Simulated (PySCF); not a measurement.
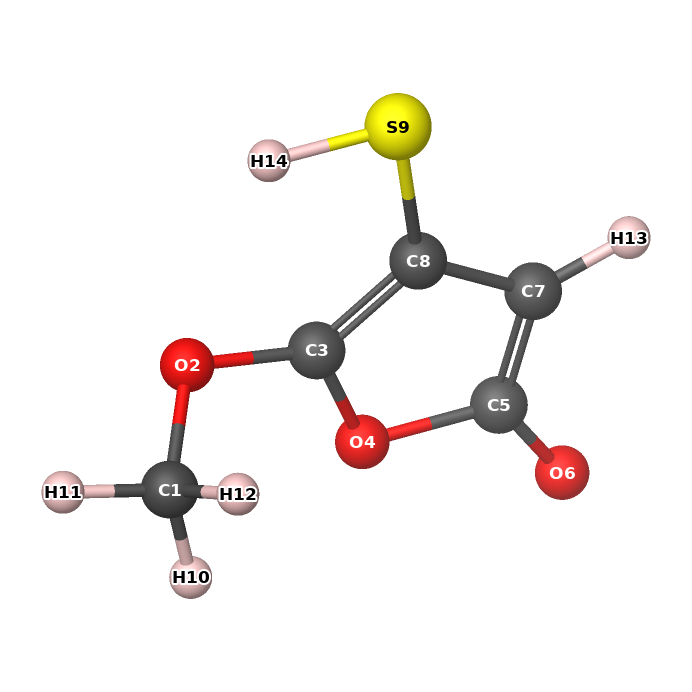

The species has charge −1 and is a spin singlet. The geometry was computed by an optimisation with GFN2-xTB. No frequency run is at hand to confirm it as a minimum. Electric field gradients from the ground-state density, B3LYP/pcJ-1 (PySCF 2.14.0), non-relativistic apart from any core potentials.

Give the largest field-gradient component, the quadrupole coupling constant and the asymmetry for 17O at O2 (Q = −25.6 mb), 17O at O4 (Q = −25.6 mb), 17O at O6 (Q = −25.6 mb), 33S at S9 (Q = −67.81 mb), 2H at H10 (Q = 2.86 mb), 2H at H11 (Q = 2.86 mb).

```
atom  V_zz (a.u.)  e²qQ/h (MHz)     η
  O2        1.961        −11.80  0.97
  O4        1.501         −9.03  0.49
  O6        1.130         −6.80  0.98
  S9       −2.691          42.9  0.67
 H10        0.284         0.191  0.07
 H11        0.297         0.200  0.07
```

Cost: the B3LYP/pcJ-1 indirect spin-spin coupling run behind this (14 atoms in its input) took 92 s of wall time on one thread of Arm Neoverse N1, with a peak memory of 1.3 GiB. The host was shared, so the time is rough.
